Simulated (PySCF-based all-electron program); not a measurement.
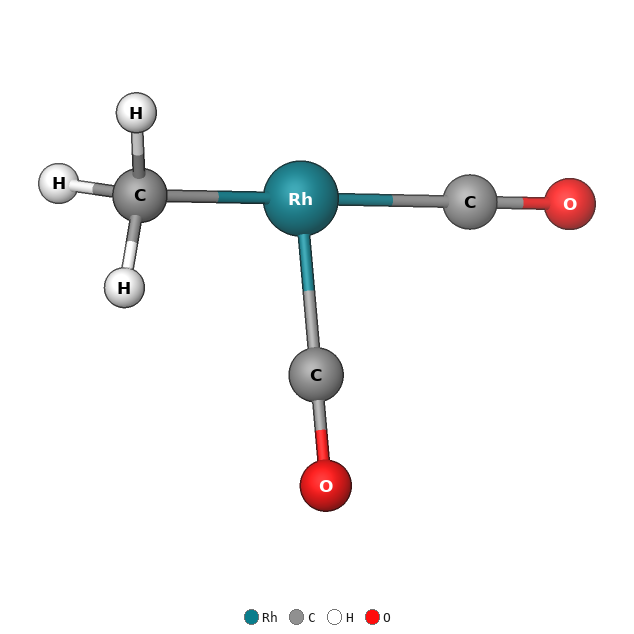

Figure drawn from computed geometries-based all-electron program.

The picture shows a molecular structure as a ball-and-stick model.

The species is neutral and a spin singlet. Geometry: a fixed input geometry, not necessarily a minimum.

Question: What is the molecular formula?

Answer: C₃H₃O₂Rh, 9 atoms: 3 carbon, 3 hydrogen, 2 oxygen and 1 rhodium.

Question: Count the bonded pairs by element.

Answer: 3 C–Rh, 3 C–H, 2 C–O. Sticks follow a distance rule.
